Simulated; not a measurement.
# C on Ru(0001): the work function

The potential energy of an electron, averaged over planes parallel to the surface, for a clean slab of Ru(0001) and one with C on its upper face (PBE). Zero is each slab's Fermi level.

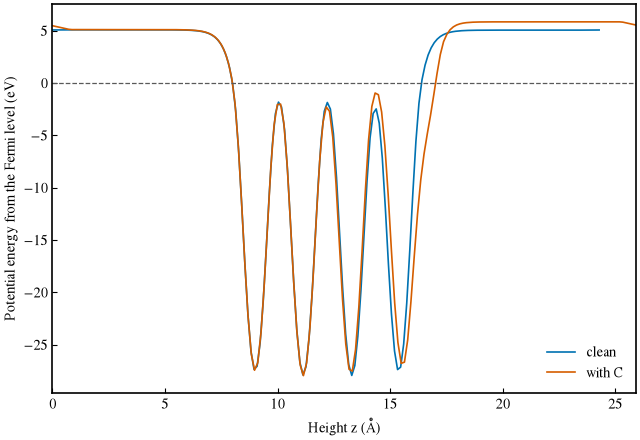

There is one C atom to 12.6 Å² of surface. C raises the work function of the covered face from 5.05 to 5.84 eV; the bare lower face of the same slab stays at 5.10 eV. A rise means that the layer carries a dipole with its negative end outwards, of 0.06 e Å for each adsorbate. The slopes at the cell's edges are the counter-step of the dipole correction.

Values given without a source come from calculations.

Wall times of the underlying runs (PBE, cutoff 420 eV), all on 4 threads of Arm Neoverse V1, shared host:

| run | formula | atoms | k-mesh | wall time |
| --- | --- | --- | --- | --- |
| relaxation of atoms | Ru | 4 | 12×12×1 | 14 s |
| relaxation of atoms and DOS | Ru8C | 18 | 6×6×1 | 7 min |
